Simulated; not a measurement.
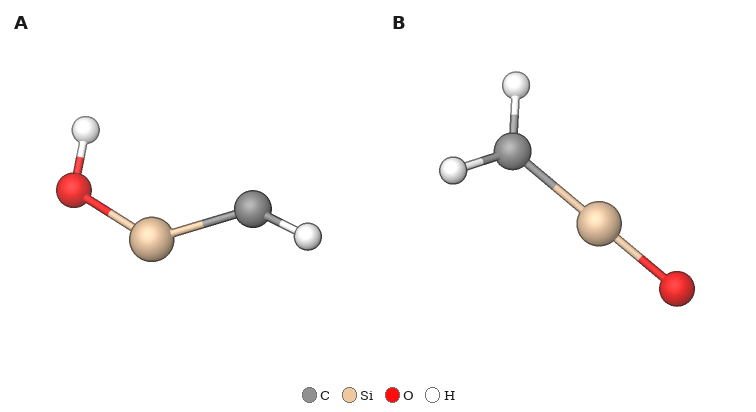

2 stationary structures of one formula. Geometries: PBE0-D4/def2-TZVP. Electronic energies: RHF-CCSD(T) (frozen core)/def2-TZVPP, without zero-point energy. No frequency run is at hand to confirm each as a minimum.

Rank them by energy, lowest first.

Answer. B is lowest; A lies 25.3 kcal/mol above it (Cs).

Give E(B) − E(A) in kcal/mol at these levels too: PBE0-D4/def2-TZVPP; PBE0-D4/def2-TZVP; B3LYP-D4/def2-TZVPP; r2SCAN-D4/def2-TZVPP; RHF-CCSD(T) (frozen core)/def2-TZVPP; PBE-D4/def2-TZVPP; ωB97M-V/def2-TZVPP.

| level | E(B) − E(A) (kcal/mol) |
| --- | --- |
| PBE0-D4/def2-TZVPP | −32.7 |
| PBE0-D4/def2-TZVP | −33.5 |
| B3LYP-D4/def2-TZVPP | −31.8 |
| r2SCAN-D4/def2-TZVPP | −32.6 |
| RHF-CCSD(T) (frozen core)/def2-TZVPP | −25.3 |
| PBE-D4/def2-TZVPP | −32.0 |
| ωB97M-V/def2-TZVPP | −34.0 |

Cost: 14 timed runs behind this (inputs of 5 atoms) took 1.4 to 19 s of wall time each (median 2.6 s), on 2 threads of Arm Neoverse V1. The hosts were shared with other jobs. The program was a development build.
